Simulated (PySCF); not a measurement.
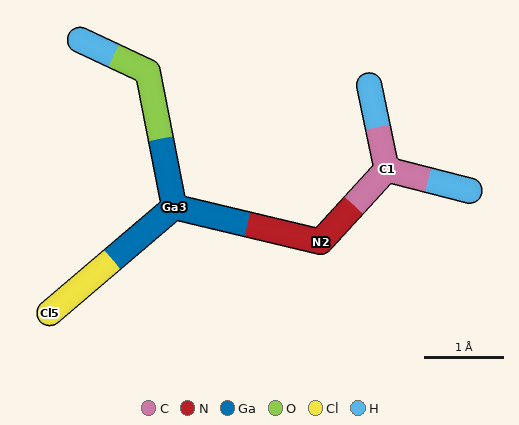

*The structure as given in the input (stick view, seen on its broad side; atoms are numbered from 1 in the order of the input). Sticks mark near contacts.*

## Run report: CH3ClGaNO, polarizability calculation

System: CH3ClGaNO, SMILES C=[N][Ga]([OH])[Cl].
Method: SVWN5/6-31G, RKS (PySCF 2.14.0).

The run did not end well. The geometry comes from this level: GFN2-xTB.

## Input file (input.py)
```python
import numpy
from pyscf import gto, dft
from pyscf.prop.polarizability import rks

mol = gto.M(
    atom='''
C       -0.314340       1.434530       0.952170
N        0.430140       1.263140      -0.041580
Ga       0.535190      -0.481840      -0.837010
O       -0.495100      -1.691030      -0.078110
Cl       1.732390      -1.024640      -2.464400
H       -0.361600       2.431940       1.391400
H       -0.931930       0.668180       1.429530
H       -0.594750      -2.600280      -0.352000
''',
    verbose=3,
    max_memory=1860,
    basis='6-31g',
)

calc0 = dft.RKS(mol)
calc0.xc = 'svwn'
calc0.grids.level = 4
calc0.conv_tol = 1e-10
calc0.kernel()
if not calc0.converged:
    calc0 = calc0.newton().run(calc0.mo_coeff, calc0.mo_occ)

e_tot = calc0.e_tot
print(f'total energy: {e_tot:.8f} hartree')
pol = rks.Polarizability(calc0)
alpha = pol.polarizability()
print('isotropic polarizability %.4f bohr^3' % (numpy.trace(alpha) / 3))
alpha_w = pol.polarizability_with_freq(freq=0.0774)
```

Launched with:
```bash
OMP_NUM_THREADS=1 python input.py
```

## The program's output
```
converged SCF energy = -2548.71926919472
total energy: -2548.71926919 hartree
isotropic polarizability 54.5563 bohr^3
```

## What the run reported

| quantity | value |
| --- | --- |
| outcome | stopped at the time limit |
| basis functions | 73 |
| hardware | 1 thread of Arm Neoverse V1, 24 GiB of memory available, shared host |
| wall time | 7.4 min |
| peak memory | 0.27 GiB |

## What went wrong

The run was cut off by its time limit, so the output is incomplete.
